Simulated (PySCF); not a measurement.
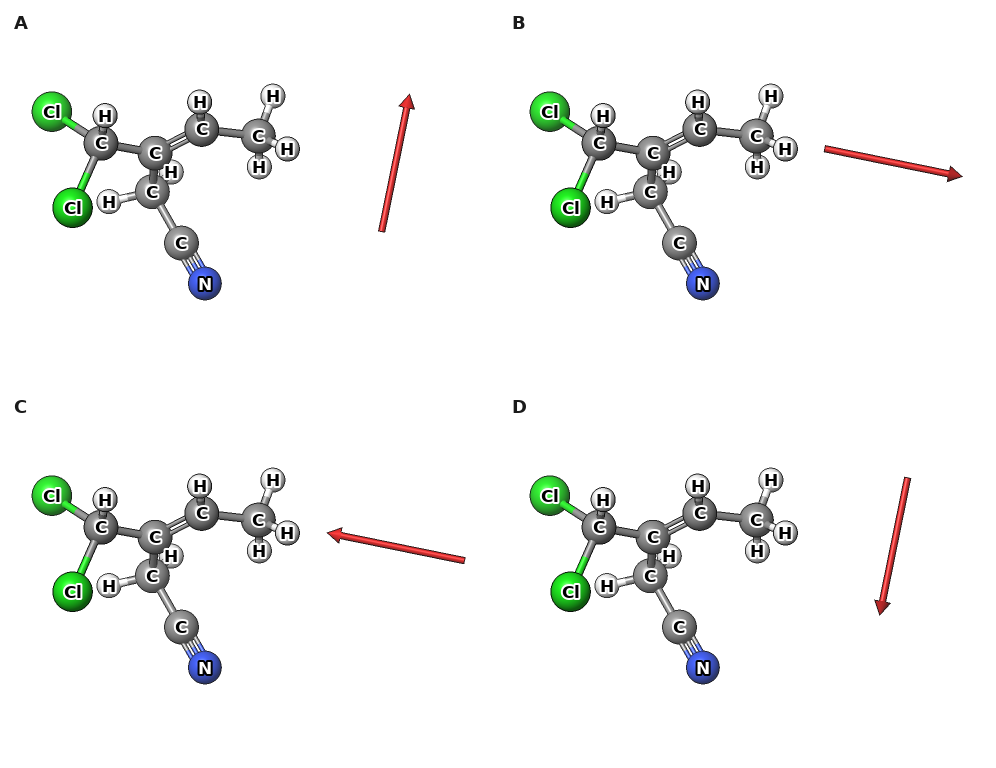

The same molecule four times, each with an arrow. The geometry was computed by an optimisation with GFN2-xTB. No frequency run is at hand to confirm it as a minimum. Method: CAM-B3LYP/def2-SVPD, gas phase (PySCF 2.14.0).

Which arrow points along the dipole moment, from the negative to the positive end?

Answer. A. The dipole moment is 4.22 D.

Cost: the TDDFT CAM-B3LYP/def2-SVPD run behind this (16 atoms in its input) needed 2.1 min of wall time on one thread of Intel Xeon at 2.7 GHz, with a peak memory of 1.1 GiB. The host was shared, so the time is rough.
